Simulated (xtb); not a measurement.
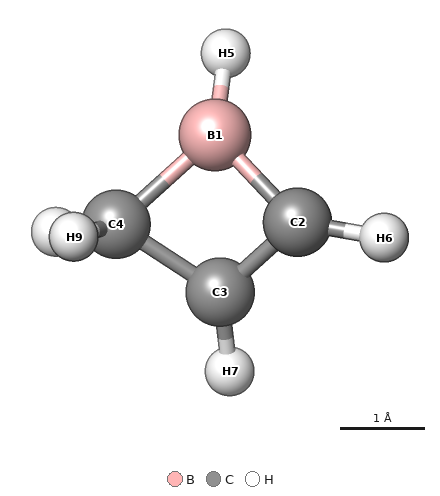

**Figure 1.** The input geometry (ball-and-stick view, seen at a tilt; atoms are numbered from 1 in the order of the input). Bond lengths as drawn: B–C 1.51 to 1.60 Å, B–H 1.16 Å, C–C 1.36 to 1.49 Å and C–H 1.08 to 1.09 Å.

## Calculation of the molecule and its ions, with input and output: C3H5B

System: C3H5B, SMILES B1C=CC1.
Method: GFN1-xTB, ALPB solvent hexadecane (xtb 6.7.1).

The geometry was optimised with GFN2-xTB.

Log
```
* xtb version 6.7.1
   ID    Z sym.   atoms
    1    5 B      1
    2    6 C      2-4
    3    1 H      5-9

           -------------------------------------------------
          |                Calculation Setup                |
           -------------------------------------------------

          program call               : xtb mol.sdf --vea --gfn 2 --alpb hexadecane --norestart --parallel 1
          coordinate file            : mol.sdf
          omp threads                :                     1

           -------------------------------------------------
          |                 G F N 1 - x T B                 |
           -------------------------------------------------

      * Hamiltonian:
        H0-scaling (s, p, d)           1.850000    2.250000    2.000000
        zeta-weighting                 0.000000
      * Dispersion:
        s8                             2.400000
        a1                             0.630000
        a2                             5.000000
        s9                             0.000000
      * Repulsion:
        kExp                           1.500000
        rExp                           1.000000
      * Coulomb:
        alpha                          2.000000
        third order                    atomic
        anisotropic                    false
      * Halogen bond correction:
        rad-scale                      1.300000
        damping                        0.440000

      * Solvation model:               ALPB
        Solvent                        hexadecane
        Parameter file                 internal GFN1-xTB/ALPB
        Dielectric constant                1.8800E+00
        Reference state                gsolv [1 M gas/solution]
        Free energy shift                  4.2243E-03 Eh       2.6508E+00 kcal/mol
        Temperature                        2.9815E+02 K
        Density                            6.6000E-01 kg/L
        Solvent mass                       8.6180E+01 g/mol
        Interaction kernel             P16
        Born radius scaling (c1)           1.4378E+00
        Born radii integrator          GBOBC
        Born offset                        0.0000E+00 a0       0.0000E+00 AA
        H-bond correction              false
        Ion screening                  false
        Surface tension                    1.0000E-05 Eh       1.5569E+01 dyn/cm
        Grid points                               230 per atom

          ...................................................
          :                      SETUP                      :
          :.................................................:
          :  # basis functions                  26          :
          :  # atomic orbitals                  26          :
          :  # shells                           18          :
          :  # electrons                        20          :
          :  # halogen bonds                     0          :
          :  max. iterations                   250          :
          :  Hamiltonian                  GFN1-xTB          :
          :  restarted?                      false          :
          :  GBSA solvation                   true          :
          :  PC potential                    false          :
          :  electronic temp.          300.0000000     K    :
          :  accuracy                    1.0000000          :
          :  -> integral cutoff          0.2500000E+02      :
          :  -> integral neglect         0.1000000E-07      :
          :  -> SCF convergence          0.1000000E-05 Eh   :
          :  -> wf. convergence          0.2000000E-04 e    :
          :  Broyden damping             0.4000000          :
          :  net charge                          0          :
          :  unpaired electrons                  0          :
          ...................................................

 iter      E             dE          RMSdq      gap      omega  full diag
   1    -10.5263057 -0.105263E+02  0.921E+00    4.86       0.0  T
   2    -10.5409078 -0.146021E-01  0.549E+00    4.62       1.0  T
   3    -10.5406568  0.251037E-03  0.770E-01    4.66       1.0  T
   4    -10.5431486 -0.249185E-02  0.213E-01    4.59       1.0  T
   5    -10.5433003 -0.151729E-03  0.438E-02    4.62       1.0  T
   6    -10.5433068 -0.643212E-05  0.148E-02    4.62       2.3  T
   7    -10.5433074 -0.671731E-06  0.298E-03    4.62      11.2  T
   8    -10.5433075 -0.434897E-07  0.364E-04    4.62      91.6  T
   9    -10.5433075 -0.206763E-09  0.513E-05    4.62     649.8  T
  10    -10.5433075  0.172307E-11  0.244E-05    4.62    1367.6  T

   *** convergence criteria satisfied after 10 iterations ***

         #    Occupation            Energy/Eh            Energy/eV
      -------------------------------------------------------------
         1        2.0000           -0.6616553             -18.0046
       ...           ...                  ...                  ...
         4        2.0000           -0.5649368             -15.3727
         5        2.0000           -0.5412503             -14.7282
         6        2.0000           -0.5117124             -13.9244
         7        2.0000           -0.4930283             -13.4160
         8        2.0000           -0.4555413             -12.3959
         9        2.0000           -0.4423848             -12.0379
        10        2.0000           -0.4284051             -11.6575 (HOMO)
        11                         -0.2587840              -7.0419 (LUMO)
        12                         -0.2217021              -6.0328
        13                         -0.1062352              -2.8908
        14                         -0.0987986              -2.6884
        15                         -0.0829398              -2.2569
       ...                                ...                  ...
        26                          0.7893972              21.4806
      -------------------------------------------------------------
                  HL-Gap            0.1696211 Eh            4.6156 eV
             Fermi-level           -0.3435945 Eh           -9.3497 eV

 SCC (total)                   0 d,  0 h,  0 min,  0.004 sec
 SCC setup                      ...        0 min,  0.000 sec (  4.310%)
 Dispersion                     ...        0 min,  0.000 sec (  0.526%)
 classical contributions        ...        0 min,  0.000 sec (  0.175%)
 integral evaluation            ...        0 min,  0.001 sec ( 24.353%)
 iterations                     ...        0 min,  0.001 sec ( 25.211%)
 molecular gradient             ...        0 min,  0.002 sec ( 43.983%)
 printout                       ...        0 min,  0.000 sec (  1.316%)

         :::::::::::::::::::::::::::::::::::::::::::::::::::::
         ::                     SUMMARY                     ::
         :::::::::::::::::::::::::::::::::::::::::::::::::::::
         :: total energy             -10.367177571545 Eh    ::
         :: total w/o Gsasa/hb       -10.363541614530 Eh    ::
         :: gradient norm              0.018403149656 Eh/a0 ::
         :: HOMO-LUMO gap              4.615625037286 eV    ::
         ::.................................................::
         :: SCC energy               -10.543307481340 Eh    ::
         :: -> electrostatic           0.001702854920 Eh    ::
         :: -> Gsolv                  -0.003995283015 Eh    ::
         ::    -> Gelec               -0.000359326000 Eh    ::
         ::    -> Gsasa               -0.007860296229 Eh    ::
         ::    -> Ghb                  0.000000000000 Eh    ::
         ::    -> Gshift               0.004224339215 Eh    ::
         :: repulsion energy           0.178379359870 Eh    ::
         :: dispersion energy         -0.002249450075 Eh    ::
         :: halogen bond corr.         0.000000000000 Eh    ::
         :: add. restraining           0.000000000000 Eh    ::
         :: total charge               0.000000000000 e     ::
         :::::::::::::::::::::::::::::::::::::::::::::::::::::

           -------------------------------------------------
          |        vertical delta SCC EA calculation        |
           -------------------------------------------------

 iter      E             dE          RMSdq      gap      omega  full diag
   1    -10.6844154 -0.106844E+02  0.207E+00    1.01       0.0  T
   2    -10.7048301 -0.204147E-01  0.140E+00    0.49       1.0  T
   3    -10.7079384 -0.310832E-02  0.722E-01    0.59       1.0  T
   4    -10.7088192 -0.880793E-03  0.375E-01    0.51       1.0  T
   5    -10.7088871 -0.679215E-04  0.387E-02    0.52       1.0  T
   6    -10.7088934 -0.626568E-05  0.875E-03    0.53       3.8  T
   7    -10.7088936 -0.189679E-06  0.251E-03    0.53      13.3  T
   8    -10.7088936 -0.941372E-08  0.451E-04    0.53      74.0  T
   9    -10.7088936  0.659492E-09  0.492E-04    0.53      67.7  T
  10    -10.7088936 -0.793531E-09  0.653E-05    0.53     510.8  T
  11    -10.7088936 -0.838085E-11  0.267E-05    0.53    1250.6  T
     SCC iter.                  ...        0 min,  0.001 sec
     gradient                   ...        0 min,  0.002 sec
------------------------------------------------------------------------
empirical EA shift (eV):    4.8455
delta SCC EA (eV):   -0.3397
------------------------------------------------------------------------
           -------------------------------------------------
          |                Property Printout                |
           -------------------------------------------------

    * Orbital Energies and Occupations

         #    Occupation            Energy/Eh            Energy/eV
      -------------------------------------------------------------
         1        2.0000           -0.4874247             -13.2635
         2        2.0000           -0.4547762             -12.3751
         3        2.0000           -0.4212146             -11.4618
         4        2.0000           -0.4082634             -11.1094
         5        2.0000           -0.3866470             -10.5212
         6        2.0000           -0.3581711              -9.7463
         7        2.0000           -0.3188764              -8.6771
         8        2.0000           -0.2898462              -7.8871
         9        2.0000           -0.2767433              -7.5306
        10        2.0000           -0.2566024              -6.9825
        11        1.0000           -0.0738412              -2.0093 (HOMO)
        12        0.0000           -0.0544587              -1.4819 (LUMO)
        13                          0.0232785               0.6334
        14                          0.0507934               1.3822
        15                          0.0573724               1.5612
        16                          0.0637601               1.7350
        17                          0.0770798               2.0974
        18                          0.2293504               6.2409
        19                          0.3364865               9.1563
        20                          0.3509676               9.5503
        21                          0.4031517              10.9703
        22                          0.4777266              12.9996
       ...                                ...                  ...
        26                          0.9594240              26.1073
      -------------------------------------------------------------
                  HL-Gap            0.0193825 Eh            0.5274 eV
             Fermi-level           -0.1146859 Eh           -3.1208 eV

  Mulliken/CM5 charges         n(s)   n(p)   n(d)
     1B    -0.05661 -0.33866   0.985  2.071  0.000
     2C    -0.24440 -0.22816   1.054  3.191  0.000
     3C    -0.19237 -0.22312   0.996  3.196  0.000
     4C    -0.13575 -0.17856   1.010  3.126  0.000
     5H    -0.15883 -0.04772   1.159  0.000  0.000
     6H    -0.05527  0.00193   1.055  0.000  0.000
     7H    -0.06057 -0.00512   1.061  0.000  0.000
     8H    -0.05197  0.00457   1.052  0.000  0.000
     9H    -0.04423  0.01484   1.044  0.000  0.000

Wiberg/Mayer (AO) data.
largest (>0.10) Wiberg bond orders for each atom

 ---------------------------------------------------------------------------
     #   Z sym  total        # sym  WBO       # sym  WBO       # sym  WBO
 ---------------------------------------------------------------------------
     1   5 B    3.622 --     2 C    1.491     4 C    0.951     5 H    0.937
                             3 C    0.207
     2   6 C    3.899 --     1 B    1.491     3 C    1.349     6 H    0.980
     3   6 C    3.540 --     2 C    1.349     4 C    0.991     7 H    0.968
                             1 B    0.207
     4   6 C    3.939 --     3 C    0.991     8 H    0.976     9 H    0.970
                             1 B    0.951
     5   1 H    0.983 --     1 B    0.937
     6   1 H    1.006 --     2 C    0.980
     7   1 H    1.002 --     3 C    0.968
     8   1 H    1.012 --     4 C    0.976
     9   1 H    1.026 --     4 C    0.970
 ---------------------------------------------------------------------------

Topologies differ in total number of bonds
Writing corrected topology to xtbtopo.sdf

 dipole moment from electron density (au)
     X       Y       Z
   0.1016  -0.6489   0.1176  total (Debye):    1.696

           -------------------------------------------------
          | TOTAL ENERGY              -10.532763699290 Eh   |
          | GRADIENT NORM               0.176401556039 Eh/α |
          | HOMO-LUMO GAP               0.527425399452 eV   |
           -------------------------------------------------

------------------------------------------------------------------------
------------------------------------------------------------------------
 total:
 *  cpu-time:     0 d,  0 h,  0 min,  0.011 sec
 * ratio c/w:     1.000 speedup
 SCF:
 *  cpu-time:     0 d,  0 h,  0 min,  0.008 sec
 * ratio c/w:     1.000 speedup
```

Standard error
```
normal termination of xtb
```

This output came from the following input.

Input file (mol.sdf)
```

     RDKit          3D

  9 10  0  0  0  0  0  0  0  0999 V2000
   -0.7533    0.5709   -0.4681 B   0  0  1  0  0  0  0  0  0  0  0  0
    0.5442    1.0962    0.0933 C   0  0  0  0  0  0  0  0  0  0  0  0
    0.8198   -0.2267    0.2035 C   0  0  1  0  0  0  0  0  0  0  0  0
   -0.5486   -0.8209    0.2888 C   0  0  0  0  0  0  0  0  0  0  0  0
   -1.3416    0.8322   -1.4380 H   0  0  0  0  0  0  0  0  0  0  0  0
    1.2229    1.9300    0.0864 H   0  0  0  0  0  0  0  0  0  0  0  0
    1.7550   -0.7632    0.1120 H   0  0  0  0  0  0  0  0  0  0  0  0
   -0.7030   -1.7799   -0.2056 H   0  0  0  0  0  0  0  0  0  0  0  0
   -0.9067   -0.8851    1.3106 H   0  0  0  0  0  0  0  0  0  0  0  0
  2  1  1  0
  3  2  1  0
  3  1  1  0
  4  3  1  0
  4  1  1  0
  1  5  1  6
  6  2  1  0
  3  7  1  6
  8  4  1  0
  9  4  1  0
M  CHG  2   1  -1   2   1
M  END
$$$$
```

Launched with:
```bash
xtb mol.sdf --vea --gfn 2 --alpb hexadecane --norestart --parallel 1 > xtb.out
```

Results in brief

| quantity | value |
| --- | --- |
| outcome | converged |
| electrons treated | 20 |
| total energy | −10.367178 hartree |
| dispersion energy | −0.002249 hartree |
| solvation energy | −0.003995 hartree |
| basis functions | 26 |
| hardware | 1 thread of Intel Xeon (Granite Rapids), 176 GiB of memory available, shared host |
| peak memory | 0.073 GiB |
